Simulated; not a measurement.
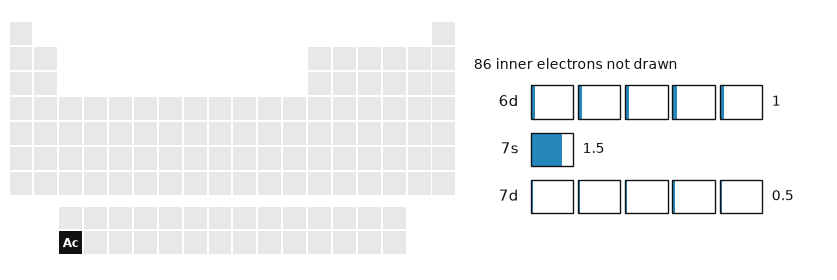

**Figure 1.** Left, the place of actinium in the periodic table; right, the outer shells as the input fills them: a box for each of the 2l + 1 orbitals, shaded by the share of the shell that is filled, with the electron count at the right.

# Atomic calculation, with input and output: Ac

System: Ac, configuration [Rn] 6d1 7s1.5 7d0.5.
Method: scalar-relativistic Kohn-Sham, OLYP, spin-polarised, spherical densities, point nucleus (a radial solver).

### Input file
```
Z 89
configuration [Rn] 6d1 7s1.5 7d0.5
relativity scalar-relativistic
functional optx,lyp
spin polarised
nucleus point
c 137.035999084
```

Energies in input and log are in hartree, lengths in bohr.

Launched within a batch (the task file carries these settings):
```bash
python <driver script> task.json out
```

### Log
```
1s      1   1.0000       -3936.44439602
2s      1   1.0000        -727.09494991
2p      1   3.0000        -610.35847636
3s      1   1.0000        -181.43789948
3p      1   3.0000        -148.76030711
3d      1   5.0000        -119.06794189
4s      1   1.0000         -45.15248387
4p      1   3.0000         -34.46568282
4d      1   5.0000         -23.25445002
4f      1   7.0000         -11.18277177
5s      1   1.0000          -9.74925638
5p      1   3.0000          -6.52213387
5d      1   5.0000          -3.02597075
6s      1   1.0000          -1.56055184
6p      1   3.0000          -0.80852478
6d      1   1.0000          -0.14204478
7s      1   1.0000          -0.19430031
7d      1   0.5000          -0.01490457
1s      2   1.0000       -3936.44433218
2s      2   1.0000        -727.09443262
2p      2   3.0000        -610.35806347
3s      2   1.0000        -181.43763031
3p      2   3.0000        -148.76002703
3d      2   5.0000        -119.06753646
4s      2   1.0000         -45.15201874
4p      2   3.0000         -34.46521802
4d      2   5.0000         -23.25389135
4f      2   7.0000         -11.18215829
5s      2   1.0000          -9.74760632
5p      2   3.0000          -6.52061099
5d      2   5.0000          -3.02475526
6s      2   1.0000          -1.55601117
6p      2   3.0000          -0.79558868
6d      2   0.0000          -0.19427449
7s      2   0.5000          -0.16389765
7d      2   0.0000          -0.05442853
Etot -25712.29433912237
Ekin 29875.840874132402
Encl -64773.28017335639
Eh 9638.65709981056
Exc -453.51213970894264
err 0.0006033396946247597
it 170
```

### Outcome

| quantity | value |
| --- | --- |
| outcome | not converged |
| total energy | −25712.2943 hartree |
| kinetic energy | 29875.8409 hartree |
| electron–nucleus energy | −64773.2802 hartree |
| Hartree energy | 9638.6571 hartree |
| exchange–correlation energy | −453.512140 hartree |
| SCF iterations | 170 |
| hardware | 1 CPU thread, shared host |
| wall time | 3.9 s |

### Diagnosis

The run did not meet its convergence test in 170 iterations, so its last values are not results.
